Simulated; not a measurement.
# AlH$_{3}$O$_{2}$···F (doublet): what the fields show

The calculation's input:

```
crystal:
  periodic: [false, false, false]
  atoms:
    - { symbol: Al, position_ang: [0.0, 0.0, 0.0] }
    - { symbol: H, position_ang: [0.0, 0.0, 1.81] }
    - { symbol: O, position_ang: [1.5415, 0.0, -0.89] }
    - { symbol: H, position_ang: [1.8414, -0.9519, -1.0449] }
    - { symbol: O, position_ang: [-1.5415, 0.0, -0.89] }
    - { symbol: H, position_ang: [-2.0512, -0.8467, -0.6815] }
    - { symbol: F, position_ang: [0.0, 0.0, 3.03] }
magnetization:
  spin_polarized: true
  initial_magnetization: 1
basis:
  gaussian: { orbitals: "6-31G*" }
hamiltonian:
  xc: hf
relax:
  f_tol: 0.15
  max_steps: 25
  restrain:
    - { distance: [1, 6], at: 2.12, k: 30.0 }
    - { distance: [0, 1], at: 1.56, k: 30.0 }
output:
  orbitals: {}
```

Launched as:

```sh
dft run input.yaml --threads 1 --pin off --max-ram 2048MiB --backend cpu --events-out ev --progress --plain --runs-dir out
```

The fields are those of the run's last geometry, not of the input's.

Computed with UHF/6-31G* in the program.

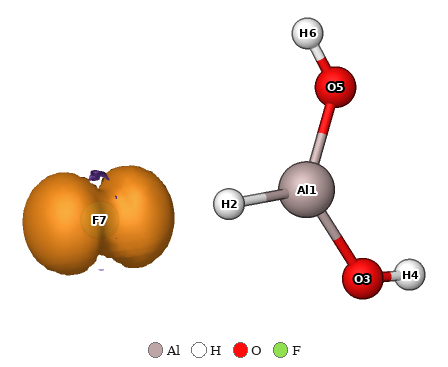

Figure 1. Isosurfaces of the spin density at +0.03 (orange) and −0.03 e/Å³ (purple), seen at a tilt.

Where is the unpaired spin?

The unpaired spin (1 electron) lies mostly on F7 (about 1.0), in electrons by Hirshfeld's partition.

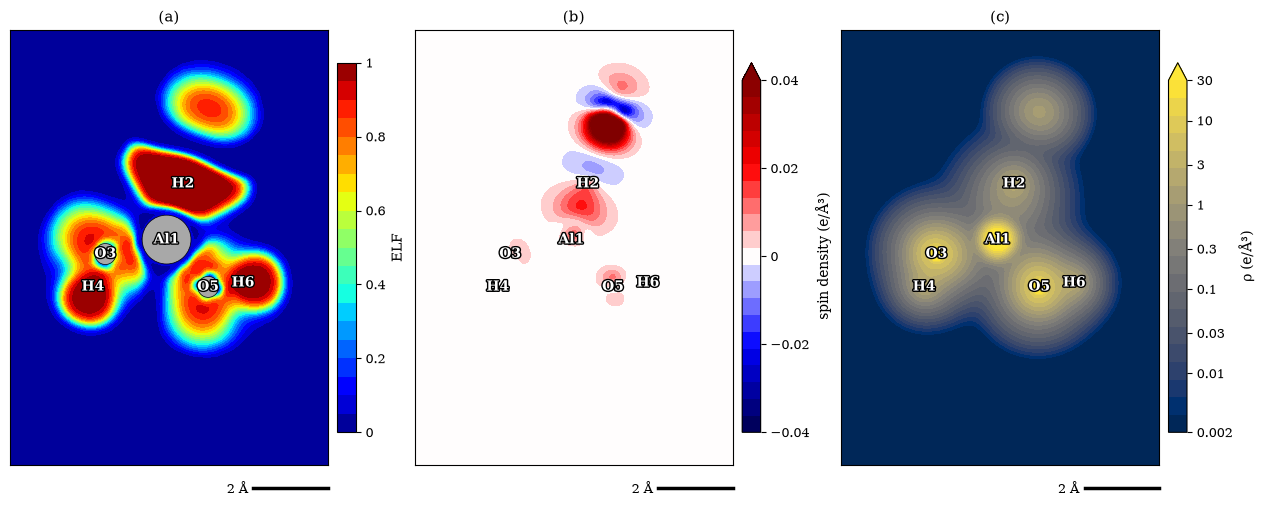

Figure 2. (a) electron localisation function; (b) spin density; (c) total electron density on the plane of atoms O3, Al1 and O5. Grey discs cover the atomic cores in the ELF map.

Read the bonding off the picture.

Atoms in the plane: Al, H and O. Al–O (1.69 Å): ρ at the midpoint is about 0.86 e/Å³; the ELF peaks at about 0.90 in the valence shell of O, 0.6 Å from its nucleus, and is about 0.35 at the midpoint. O–H (0.94 Å): ρ at the midpoint is about 3.7 e/Å³; the ELF climbs to about 1 towards the hydrogen, as it does in any bond to H: a covalent bond by its length. Al–H (1.56 Å): ρ at the midpoint is about 0.56 e/Å³; the ELF climbs to about 1 towards the hydrogen. The ELF also peaks beside O5 and O3, away from the bonds: non-bonding electrons, paired or unpaired.

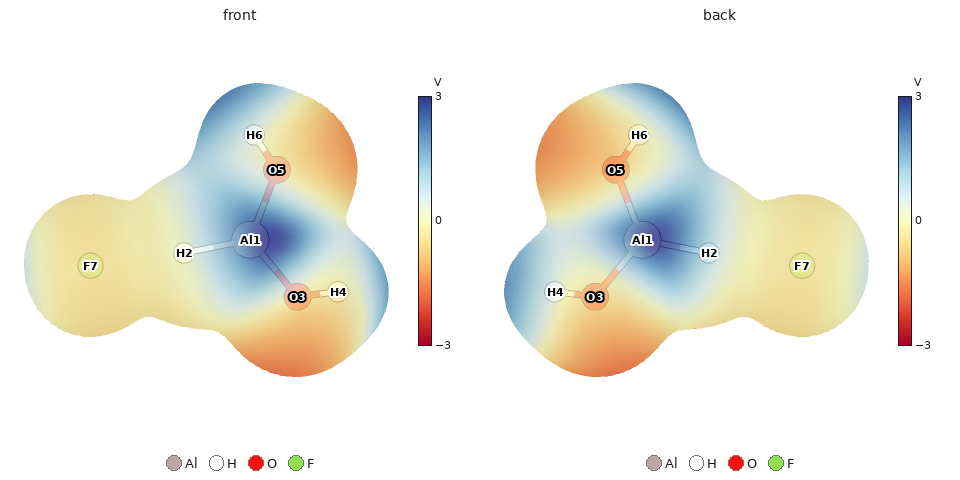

Figure 3. The molecular electrostatic potential painted on the density surface at 0.001 e/bohr³, seen from the front and from behind; red is negative and blue positive.

Where is the surface potential most negative and most positive?

The most negative region (about −1.6 V) lies over O3, the most positive (about +2.9 V) over Al1. O3 is a likely acceptor of a hydrogen bond.

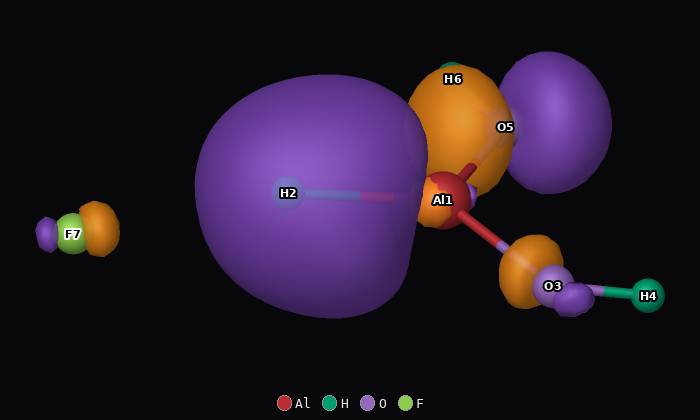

Figure 4. The HOMO (α) at ±0.15 Å⁻³ᐟ² (orange and purple are the two phases), seen at an oblique angle.

What is the character of this orbital?

It lies mainly on H2 (about 45 %), Al1 (about 30 %) and O5 (about 20 %). Its energy is −12.53 eV.

The run behind this (7 atoms in its input) took 33 s of wall time on one thread of Intel Xeon Platinum 8259CL (Skylake/Cascade Lake), with a peak memory of 0.18 GiB. The host was shared, and the program was a development build.
